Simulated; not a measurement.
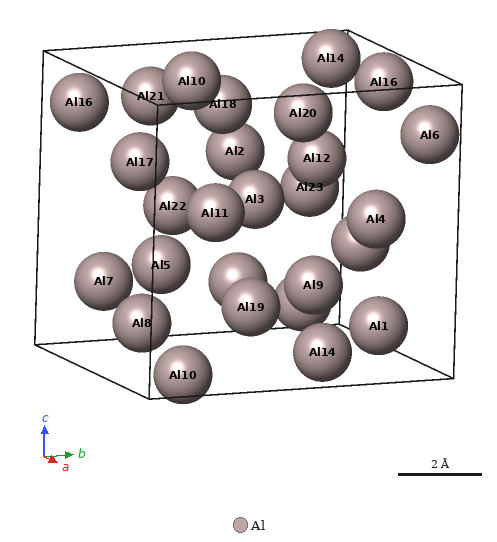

*The input geometry (spheres-only view of the cell of the calculation, seen slightly off an axis; atoms are numbered from 1 in the order of the input).*

## Molecular dynamics, with input and output: Al (part 1 of 4)

The run: molecular dynamics of Al (disordered cell, 24 atoms in the cell). Method and program: DFT PBE, scalar-relativistic, plane waves, PAW, no spin polarisation.

It belongs to a series of runs on one base structure; here: Langevin dynamics at 600 K from the last frame before. Figures and captions count atoms from 1; the log counts them from 0 in places.

## The input
```yaml
crystal:
  lattice:
    - [7.849269, 0.025392, 0.306869]
    - [0.025392, 7.84624, 0.007652]
    - [0.306869, 0.007652, 7.343348]
  atoms:
    - { symbol: Al, position: [0.7642514821, 0.8381576777, 0.1476534812] }
    - { symbol: Al, position: [0.1328384851, 0.590128709, 0.6425733654] }
    - { symbol: Al, position: [0.6233997895, 0.4726550332, 0.5768747272] }
    - { symbol: Al, position: [0.7315379269, 0.8322658926, 0.5042891935] }
    - { symbol: Al, position: [0.6771785247, 0.1499714783, 0.3876511354] }
    - { symbol: Al, position: [0.8755338049, 0.9456696965, 0.8105016641] }
    - { symbol: Al, position: [0.0761353895, 0.1913642976, 0.2165694825] }
    - { symbol: Al, position: [0.4240523971, 0.1886168394, 0.1389486593] }
    - { symbol: Al, position: [0.9088948166, 0.5645718357, 0.3316850084] }
    - { symbol: Al, position: [0.7955375915, 0.1870764306, 0.0321142776] }
    - { symbol: Al, position: [0.8908416577, 0.2417850654, 0.5971931439] }
    - { symbol: Al, position: [0.4206616717, 0.7500734553, 0.6593610269] }
    - { symbol: Al, position: [0.0825893573, 0.8446761026, 0.1021444456] }
    - { symbol: Al, position: [0.4585022198, 0.7726610307, 0.0050641641] }
    - { symbol: Al, position: [0.3865359013, 0.9147714285, 0.3568077136] }
    - { symbol: Al, position: [0.2782955502, 0.0171560456, 0.875141404] }
    - { symbol: Al, position: [0.5732194745, 0.1097125134, 0.7212177433] }
    - { symbol: Al, position: [0.440579653, 0.42684733, 0.8690830527] }
    - { symbol: Al, position: [0.6155220807, 0.4728014011, 0.2094992684] }
    - { symbol: Al, position: [0.8082758758, 0.552754207, 0.899858725] }
    - { symbol: Al, position: [0.1032916006, 0.3175712419, 0.8429878583] }
    - { symbol: Al, position: [0.338265804, 0.3113494823, 0.5143189814] }
    - { symbol: Al, position: [0.070719865, 0.8622290963, 0.4883720184] }
    - { symbol: Al, position: [0.2572761883, 0.5643704085, 0.2225827654] }
  symmetry: { detect: false }
basis:
  ecutwfc: 420
kpoints:
  mp_grid: { grid: [1, 1, 1], shift: [0.25, 0.25, 0.25] }
hamiltonian:
  xc: pbe
scf:
  occupations: { method: fermi_dirac, width: 0.0517 }
  lower_state_search: "off"
  convergence: { dr2_threshold: 1.0e-06 }
output:
  forces: true
  stress: true
md:
  timestep: 3.0
  n_steps: 250
  ensemble: nvt_langevin
  friction: 0.03
  temperature: 600.0
  initial_velocities: maxwell_boltzmann
  seed: 2075
```

Launch command:
```bash
dft run input.yaml --threads 2 --pin off --max-ram 5120MiB --backend cpu --events-out ev --progress --plain --runs-dir out
```

## Output
```
Warning: scf.convergence.dr2_threshold = 1e-6 eV is looser than this run's default, which is 1e-7 eV or tighter. The error in the forces grows as the threshold's square root, so leave the key out unless less accurate forces are enough
Warning: output.stress: scf.convergence.dr2_threshold = 1e-6 eV is looser than the 2.4e-9 eV advised for a printed stress (1e-10 eV for each atom of the cell: 24). What an SCF threshold leaves in a stress goes as its square root, and in the free energy as the threshold itself, and one threshold admits the most on a small cell: of the crystals measured, under no hybrid functional and no lock of the moments, on runs that ended without the residual-converged pass, on stresses that held no estimate of that error, the worst erred by over 100 MPa in a component at 1e-7 eV an atom and by under 5 at 1e-10. Set scf.convergence.dr2_threshold to 2.4e-9 eV or tighter. The threshold is an SCF's pass mark: one that does not reach it within its budget of iterations ends unconverged, or closes short of it on a stop that the run arms, and scf.convergence.dr2_threshold's page says what that costs each kind of run
Engine: dft, x86_64-unknown-linux-gnu
Pseudopotentials: kind: paw
Pseudopotential: Al, paw, valence charge 3, recommended cutoff 420 eV (normal), Al.paw
Functional definition: PBE
  parameter kappa = 0.804
  parameter beta = 0.06672455060314922
  exchange = pbe_x(kappa = kappa, mu = beta*pi^2/3)
  correlation = pbe_c(beta = beta)
Crystal: 24 atoms, lattice volume = 451.513 Å³
Basis set: ecut = 420 eV, 8811 PW (Γ), exchange–correlation on 108×108×100 points (8 copies of the dense FFT grid, shifted against one another)
Bands: 60, of which v1, the nominal top of the filled ones, is band 36 counted from 1 (35 counted from 0)
Symmetry: 1 space group operations
k-points: 1
Non-local potential: Al, projectors of the file, l = 0: 2, l = 1: 2, l = 2: 1
PAW form: soft (Blöchl's): semilocal exchange-correlation on the pseudo side does not see the compensation charge
PAW one-centre angular grid: Al, 110 points (default); XC on 64 Gauss nodes
Initial density: superposition of atomic densities (neutral atoms: chi_scale 0, normalization atom), corrected by the library's trained network
Initial wavefunctions: pseudopotential atomic-orbital guess
Functional: x = pbe(κ = 0.804, μ = 0.2195149727645171), c = pbe(β = 0.06672455060314922)
SCF iter   1: F=—  HF=-12896.719724 eV  |F-HF|=—  |Δ(HF+E_count)|=         —  Δρ=4.45e-3  dr2=2.69e-1  ethr=1.77e-3  ⟨swp⟩=6.0  Hψ=292  notcnv=0  defer=5
preconditioner: auto → Resta (q_TF=auto, 2.009 Å⁻¹)  ε∞=6.5  [insulator: Δε(μ)=0.307 eV  Ē_g=6.330 eV  σ=0.052 eV  W_gap=0.90  n_scr=68 (ndim 8)  ℏωp=14.8 eV  f_vac=0.000  D(μ)=3.80/eV (n_scr^D=18)  ε∞_Penn≈6.5]
SCF iter   2: F=—  HF=-12896.667835 eV  |F-HF|=—  |Δ(HF+E_count)|=   5.19e-2  Δρ=2.38e-3  dr2=5.29e-2  ethr=3.73e-4  ⟨swp⟩=1.0  Hψ=69  notcnv=0  defer=7
SCF iter   3: F=—  HF=-12896.655199 eV  |F-HF|=—  |Δ(HF+E_count)|=   1.26e-2  Δρ=6.16e-4  dr2=5.29e-3  ethr=7.35e-5  ⟨swp⟩=2.0  Hψ=72  notcnv=0  defer=10
SCF iter   4: F=—  HF=-12896.654462 eV  |F-HF|=—  |Δ(HF+E_count)|=   7.37e-4  Δρ=2.03e-4  dr2=3.11e-4  ethr=7.35e-6  ⟨swp⟩=3.0  Hψ=87  notcnv=0  defer=10
SCF iter   5: F=—  HF=-12896.654551 eV  |F-HF|=—  |Δ(HF+E_count)|=   8.98e-5  Δρ=4.57e-5  dr2=2.68e-5  ethr=4.32e-7  ⟨swp⟩=2.0  Hψ=95  notcnv=0  defer=13
SCF iter   6: F=—  HF=-12896.654549 eV  |F-HF|=—  |Δ(HF+E_count)|=   2.07e-6  Δρ=1.24e-5  dr2=2.34e-6  ethr=3.72e-8  ⟨swp⟩=3.0  Hψ=85  notcnv=0  defer=13
SCF iter   7: F=-12896.654549 eV  HF=-12896.654549 eV  |F-HF|=2.43e-7  |Δ(HF+E_count)|=   7.32e-8  Δρ=4.21e-6  dr2=3.39e-7  ethr=1.39e-9  ⟨swp⟩=4.0  Hψ=150  notcnv=0
SCF 1 converged in 7 iterations: F = -12896.654549 eV  dr2 = 3.39e-7
  greatest PAW one-centre occupation: 0.483 electrons in one spin orbital (limit 2), on the Al atom at site 10 (counted from 0), in its partial waves of l = 0
md step     0: t =     0.00 fs  T =   575.0 K  F+E_penalty+E_count = -12896.65454894 eV  E_kin = 1.783788 eV  P_inst = 0.1216 GPa  (7 SCF iters)
Initial density: handed on by an earlier stage of this run
Initial wavefunctions: those handed on with the density
iter 1 solved again at ethr=2.68e-5 eV; its pass at ethr=3.10e-3 eV (dr2=1.93e-2 eV) is discarded
SCF iter   1: F=—  HF=-12896.630969 eV  |F-HF|=—  |Δ(HF+E_count)|=         —  Δρ=1.14e-3  dr2=2.00e-2  ethr=2.68e-5  ⟨swp⟩=4.0  Hψ=242  notcnv=0
preconditioner: auto → Resta (q_TF=auto, 2.009 Å⁻¹)  ε∞=6.5  [insulator: Δε(μ)=0.254 eV  Ē_g=6.324 eV  σ=0.052 eV  W_gap=0.84  n_scr=68 (ndim 8)  ℏωp=14.8 eV  f_vac=0.000  D(μ)=5.99/eV (n_scr^D=26)  ε∞_Penn≈6.5]
SCF iter   2: F=—  HF=-12896.627188 eV  |F-HF|=—  |Δ(HF+E_count)|=   3.78e-3  Δρ=5.40e-4  dr2=2.53e-3  ethr=2.68e-5  ⟨swp⟩=1.0  Hψ=60  notcnv=0
SCF iter   3: F=—  HF=-12896.626772 eV  |F-HF|=—  |Δ(HF+E_count)|=   4.16e-4  Δρ=1.63e-4  dr2=1.47e-4  ethr=3.52e-6  ⟨swp⟩=3.0  Hψ=86  notcnv=0
SCF iter   4: F=—  HF=-12896.626843 eV  |F-HF|=—  |Δ(HF+E_count)|=   7.09e-5  Δρ=5.14e-5  dr2=2.26e-5  ethr=2.04e-7  ⟨swp⟩=2.0  Hψ=93  notcnv=0
SCF iter   5: F=—  HF=-12896.626841 eV  |F-HF|=—  |Δ(HF+E_count)|=   2.56e-6  Δρ=8.32e-6  dr2=1.08e-6  ethr=3.14e-8  ⟨swp⟩=2.0  Hψ=78  notcnv=0
SCF iter   6: F=-12896.626841 eV  HF=-12896.626841 eV  |F-HF|=2.84e-8  |Δ(HF+E_count)|=   1.25e-7  Δρ=2.00e-6  dr2=4.68e-8  ethr=1.39e-9  ⟨swp⟩=4.0  Hψ=145  notcnv=0
SCF 2 converged in 6 iterations: F = -12896.626841 eV  dr2 = 4.68e-8
[... from here on the iterations of each SCF are left out, up to the last one ...]
md step     1: t =     3.00 fs  T =   673.7 K  F+E_penalty+E_count = -12896.62684055 eV  E_kin = 2.089992 eV  P_inst = 0.2125 GPa  (6 SCF iters)
[... from here on the SCF iterations and repeated set-up lines of each step are left out, up to the last step ...]
SCF 3 converged in 6 iterations: F = -12896.609661 eV  dr2 = 6.00e-8
md step     2: t =     6.00 fs  T =   676.2 K  F+E_penalty+E_count = -12896.60966058 eV  E_kin = 2.097815 eV  P_inst = 0.2313 GPa  (6 SCF iters)
SCF 4 converged in 6 iterations: F = -12896.612742 eV  dr2 = 4.57e-8
md step     3: t =     9.00 fs  T =   635.0 K  F+E_penalty+E_count = -12896.61274232 eV  E_kin = 1.969859 eV  P_inst = 0.2062 GPa  (6 SCF iters)
SCF 5 converged in 6 iterations: F = -12896.643382 eV  dr2 = 4.18e-8
md step     4: t =    12.00 fs  T =   711.0 K  F+E_penalty+E_count = -12896.64338206 eV  E_kin = 2.205785 eV  P_inst = 0.2377 GPa  (6 SCF iters)
SCF 6 converged in 4 iterations: F = -12896.700503 eV  dr2 = 3.53e-7
md step     5: t =    15.00 fs  T =   607.3 K  F+E_penalty+E_count = -12896.70050326 eV  E_kin = 1.883848 eV  P_inst = 0.1101 GPa  (4 SCF iters)
SCF 7 converged in 5 iterations: F = -12896.804255 eV  dr2 = 1.06e-7
md step     6: t =    18.00 fs  T =   608.3 K  F+E_penalty+E_count = -12896.80425529 eV  E_kin = 1.887021 eV  P_inst = 0.0215 GPa  (5 SCF iters)
SCF 8 converged in 4 iterations: F = -12896.940129 eV  dr2 = 5.95e-7
md step     7: t =    21.00 fs  T =   615.1 K  F+E_penalty+E_count = -12896.94012929 eV  E_kin = 1.908241 eV  P_inst = -0.0954 GPa  (4 SCF iters)
SCF 9 converged in 4 iterations: F = -12897.069859 eV  dr2 = 3.52e-7
md step     8: t =    24.00 fs  T =   680.1 K  F+E_penalty+E_count = -12897.06985886 eV  E_kin = 2.109982 eV  P_inst = -0.1764 GPa  (4 SCF iters)
SCF 10 converged in 4 iterations: F = -12897.171514 eV  dr2 = 4.17e-7
md step     9: t =    27.00 fs  T =   692.3 K  F+E_penalty+E_count = -12897.17151370 eV  E_kin = 2.147697 eV  P_inst = -0.2699 GPa  (4 SCF iters)
SCF 11 converged in 6 iterations: F = -12897.230865 eV  dr2 = 2.06e-7
md step    10: t =    30.00 fs  T =   690.4 K  F+E_penalty+E_count = -12897.23086510 eV  E_kin = 2.141661 eV  P_inst = -0.3275 GPa  (6 SCF iters)
SCF 12 converged in 4 iterations: F = -12897.267535 eV  dr2 = 6.36e-7
md step    11: t =    33.00 fs  T =   706.4 K  F+E_penalty+E_count = -12897.26753459 eV  E_kin = 2.191437 eV  P_inst = -0.3582 GPa  (4 SCF iters)
SCF 13 converged in 4 iterations: F = -12897.278321 eV  dr2 = 6.51e-7
md step    12: t =    36.00 fs  T =   627.0 K  F+E_penalty+E_count = -12897.27832081 eV  E_kin = 1.945146 eV  P_inst = -0.4467 GPa  (4 SCF iters)
SCF 14 converged in 4 iterations: F = -12897.305306 eV  dr2 = 5.38e-7
md step    13: t =    39.00 fs  T =   614.6 K  F+E_penalty+E_count = -12897.30530617 eV  E_kin = 1.906593 eV  P_inst = -0.4969 GPa  (4 SCF iters)
SCF 15 converged in 4 iterations: F = -12897.374146 eV  dr2 = 4.52e-7
md step    14: t =    42.00 fs  T =   566.7 K  F+E_penalty+E_count = -12897.37414580 eV  E_kin = 1.757990 eV  P_inst = -0.5922 GPa  (4 SCF iters)
SCF 16 converged in 5 iterations: F = -12897.426920 eV  dr2 = 1.31e-7
md step    15: t =    45.00 fs  T =   552.1 K  F+E_penalty+E_count = -12897.42691988 eV  E_kin = 1.712771 eV  P_inst = -0.6305 GPa  (5 SCF iters)
SCF 17 converged in 4 iterations: F = -12897.456245 eV  dr2 = 5.90e-7
md step    16: t =    48.00 fs  T =   523.7 K  F+E_penalty+E_count = -12897.45624521 eV  E_kin = 1.624635 eV  P_inst = -0.6717 GPa  (4 SCF iters)
SCF 18 converged in 4 iterations: F = -12897.482881 eV  dr2 = 2.56e-7
md step    17: t =    51.00 fs  T =   551.4 K  F+E_penalty+E_count = -12897.48288125 eV  E_kin = 1.710489 eV  P_inst = -0.6987 GPa  (4 SCF iters)
SCF 19 converged in 4 iterations: F = -12897.500723 eV  dr2 = 2.89e-7
md step    18: t =    54.00 fs  T =   459.5 K  F+E_penalty+E_count = -12897.50072338 eV  E_kin = 1.425331 eV  P_inst = -0.8017 GPa  (4 SCF iters)
SCF 20 converged in 4 iterations: F = -12897.524435 eV  dr2 = 5.90e-7
md step    19: t =    57.00 fs  T =   426.2 K  F+E_penalty+E_count = -12897.52443531 eV  E_kin = 1.322198 eV  P_inst = -0.8568 GPa  (4 SCF iters)
SCF 21 converged in 5 iterations: F = -12897.554810 eV  dr2 = 9.28e-7
md step    20: t =    60.00 fs  T =   432.0 K  F+E_penalty+E_count = -12897.55480977 eV  E_kin = 1.340270 eV  P_inst = -0.8832 GPa  (5 SCF iters)
SCF 22 converged in 4 iterations: F = -12897.606400 eV  dr2 = 7.13e-7
md step    21: t =    63.00 fs  T =   437.9 K  F+E_penalty+E_count = -12897.60639983 eV  E_kin = 1.358572 eV  P_inst = -0.9179 GPa  (4 SCF iters)
SCF 23 converged in 4 iterations: F = -12897.671149 eV  dr2 = 7.65e-7
md step    22: t =    66.00 fs  T =   445.8 K  F+E_penalty+E_count = -12897.67114916 eV  E_kin = 1.382890 eV  P_inst = -0.9605 GPa  (4 SCF iters)
SCF 24 converged in 4 iterations: F = -12897.701686 eV  dr2 = 8.34e-7
md step    23: t =    69.00 fs  T =   559.4 K  F+E_penalty+E_count = -12897.70168581 eV  E_kin = 1.735507 eV  P_inst = -0.8943 GPa  (4 SCF iters)
SCF 25 converged in 4 iterations: F = -12897.734479 eV  dr2 = 5.46e-7
md step    24: t =    72.00 fs  T =   633.0 K  F+E_penalty+E_count = -12897.73447877 eV  E_kin = 1.963618 eV  P_inst = -0.8597 GPa  (4 SCF iters)
SCF 26 converged in 4 iterations: F = -12897.788696 eV  dr2 = 4.92e-7
md step    25: t =    75.00 fs  T =   729.2 K  F+E_penalty+E_count = -12897.78869559 eV  E_kin = 2.262097 eV  P_inst = -0.8275 GPa  (4 SCF iters)
SCF 27 converged in 4 iterations: F = -12897.843217 eV  dr2 = 5.38e-7
md step    26: t =    78.00 fs  T =   808.8 K  F+E_penalty+E_count = -12897.84321661 eV  E_kin = 2.509140 eV  P_inst = -0.8071 GPa  (4 SCF iters)
SCF 28 converged in 4 iterations: F = -12897.883459 eV  dr2 = 5.51e-7
md step    27: t =    81.00 fs  T =   828.7 K  F+E_penalty+E_count = -12897.88345860 eV  E_kin = 2.570784 eV  P_inst = -0.8244 GPa  (4 SCF iters)
SCF 29 converged in 4 iterations: F = -12897.930313 eV  dr2 = 5.93e-7
md step    28: t =    84.00 fs  T =   764.6 K  F+E_penalty+E_count = -12897.93031325 eV  E_kin = 2.371863 eV  P_inst = -0.9117 GPa  (4 SCF iters)
SCF 30 converged in 4 iterations: F = -12897.976881 eV  dr2 = 4.03e-7
md step    29: t =    87.00 fs  T =   758.4 K  F+E_penalty+E_count = -12897.97688117 eV  E_kin = 2.352585 eV  P_inst = -0.9450 GPa  (4 SCF iters)
SCF 31 converged in 5 iterations: F = -12897.967482 eV  dr2 = 9.19e-7
md step    30: t =    90.00 fs  T =   825.1 K  F+E_penalty+E_count = -12897.96748234 eV  E_kin = 2.559613 eV  P_inst = -0.8590 GPa  (5 SCF iters)
SCF 32 converged in 4 iterations: F = -12897.912106 eV  dr2 = 7.48e-7
md step    31: t =    93.00 fs  T =   822.3 K  F+E_penalty+E_count = -12897.91210644 eV  E_kin = 2.551035 eV  P_inst = -0.7793 GPa  (4 SCF iters)
SCF 33 converged in 4 iterations: F = -12897.833541 eV  dr2 = 6.03e-7
md step    32: t =    96.00 fs  T =   735.8 K  F+E_penalty+E_count = -12897.83354088 eV  E_kin = 2.282562 eV  P_inst = -0.7503 GPa  (4 SCF iters)
SCF 34 converged in 4 iterations: F = -12897.746245 eV  dr2 = 2.95e-7
md step    33: t =    99.00 fs  T =   639.5 K  F+E_penalty+E_count = -12897.74624493 eV  E_kin = 1.983736 eV  P_inst = -0.7318 GPa  (4 SCF iters)
SCF 35 converged in 4 iterations: F = -12897.657934 eV  dr2 = 3.06e-7
md step    34: t =   102.00 fs  T =   532.3 K  F+E_penalty+E_count = -12897.65793376 eV  E_kin = 1.651297 eV  P_inst = -0.7268 GPa  (4 SCF iters)
SCF 36 converged in 4 iterations: F = -12897.592814 eV  dr2 = 4.78e-7
md step    35: t =   105.00 fs  T =   492.1 K  F+E_penalty+E_count = -12897.59281382 eV  E_kin = 1.526486 eV  P_inst = -0.7134 GPa  (4 SCF iters)
SCF 37 converged in 4 iterations: F = -12897.575814 eV  dr2 = 4.36e-7
md step    36: t =   108.00 fs  T =   532.1 K  F+E_penalty+E_count = -12897.57581450 eV  E_kin = 1.650627 eV  P_inst = -0.6989 GPa  (4 SCF iters)
SCF 38 converged in 4 iterations: F = -12897.604215 eV  dr2 = 5.33e-7
md step    37: t =   111.00 fs  T =   611.9 K  F+E_penalty+E_count = -12897.60421462 eV  E_kin = 1.898375 eV  P_inst = -0.6944 GPa  (4 SCF iters)
SCF 39 converged in 4 iterations: F = -12897.656780 eV  dr2 = 2.58e-7
md step    38: t =   114.00 fs  T =   667.5 K  F+E_penalty+E_count = -12897.65677977 eV  E_kin = 2.070768 eV  P_inst = -0.7380 GPa  (4 SCF iters)
SCF 40 converged in 4 iterations: F = -12897.709369 eV  dr2 = 4.69e-7
md step    39: t =   117.00 fs  T =   642.1 K  F+E_penalty+E_count = -12897.70936862 eV  E_kin = 1.991927 eV  P_inst = -0.8462 GPa  (4 SCF iters)
SCF 41 converged in 5 iterations: F = -12897.761994 eV  dr2 = 8.50e-7
md step    40: t =   120.00 fs  T =   673.4 K  F+E_penalty+E_count = -12897.76199439 eV  E_kin = 2.089080 eV  P_inst = -0.9128 GPa  (5 SCF iters)
SCF 42 converged in 4 iterations: F = -12897.815170 eV  dr2 = 5.78e-7
md step    41: t =   123.00 fs  T =   725.9 K  F+E_penalty+E_count = -12897.81517025 eV  E_kin = 2.251966 eV  P_inst = -0.9789 GPa  (4 SCF iters)
SCF 43 converged in 4 iterations: F = -12897.853625 eV  dr2 = 4.20e-7
md step    42: t =   126.00 fs  T =   705.1 K  F+E_penalty+E_count = -12897.85362539 eV  E_kin = 2.187257 eV  P_inst = -1.0842 GPa  (4 SCF iters)
SCF 44 converged in 4 iterations: F = -12897.900847 eV  dr2 = 5.22e-7
md step    43: t =   129.00 fs  T =   642.5 K  F+E_penalty+E_count = -12897.90084726 eV  E_kin = 1.993187 eV  P_inst = -1.2168 GPa  (4 SCF iters)
SCF 45 converged in 4 iterations: F = -12897.978844 eV  dr2 = 4.54e-7
md step    44: t =   132.00 fs  T =   601.8 K  F+E_penalty+E_count = -12897.97884365 eV  E_kin = 1.866853 eV  P_inst = -1.3600 GPa  (4 SCF iters)
SCF 46 converged in 4 iterations: F = -12898.074110 eV  dr2 = 7.46e-7
md step    45: t =   135.00 fs  T =   646.8 K  F+E_penalty+E_count = -12898.07410969 eV  E_kin = 2.006475 eV  P_inst = -1.4561 GPa  (4 SCF iters)
SCF 47 converged in 4 iterations: F = -12898.166880 eV  dr2 = 4.16e-7
md step    46: t =   138.00 fs  T =   626.4 K  F+E_penalty+E_count = -12898.16687988 eV  E_kin = 1.943210 eV  P_inst = -1.5871 GPa  (4 SCF iters)
SCF 48 converged in 4 iterations: F = -12898.242818 eV  dr2 = 4.51e-7
md step    47: t =   141.00 fs  T =   641.1 K  F+E_penalty+E_count = -12898.24281752 eV  E_kin = 1.988772 eV  P_inst = -1.6553 GPa  (4 SCF iters)
SCF 49 converged in 4 iterations: F = -12898.300029 eV  dr2 = 5.58e-7
md step    48: t =   144.00 fs  T =   619.7 K  F+E_penalty+E_count = -12898.30002894 eV  E_kin = 1.922354 eV  P_inst = -1.7179 GPa  (4 SCF iters)
SCF 50 converged in 4 iterations: F = -12898.336818 eV  dr2 = 4.61e-7
md step    49: t =   147.00 fs  T =   612.2 K  F+E_penalty+E_count = -12898.33681846 eV  E_kin = 1.899323 eV  P_inst = -1.7377 GPa  (4 SCF iters)
SCF 51 converged in 6 iterations: F = -12898.360791 eV  dr2 = 7.67e-8
md step    50: t =   150.00 fs  T =   623.5 K  F+E_penalty+E_count = -12898.36079076 eV  E_kin = 1.934290 eV  P_inst = -1.7188 GPa  (6 SCF iters)
SCF 52 converged in 5 iterations: F = -12898.372658 eV  dr2 = 7.62e-8
md step    51: t =   153.00 fs  T =   653.3 K  F+E_penalty+E_count = -12898.37265831 eV  E_kin = 2.026657 eV  P_inst = -1.6770 GPa  (5 SCF iters)
SCF 53 converged in 4 iterations: F = -12898.377600 eV  dr2 = 7.22e-7
```

The PBE dynamics run behind this (24 atoms in its input) took 3 min of wall time on 2 threads of Intel Xeon 6975P-C (Granite Rapids), with a peak memory of 0.51 GiB. The host was shared with other jobs. The program was a development build.
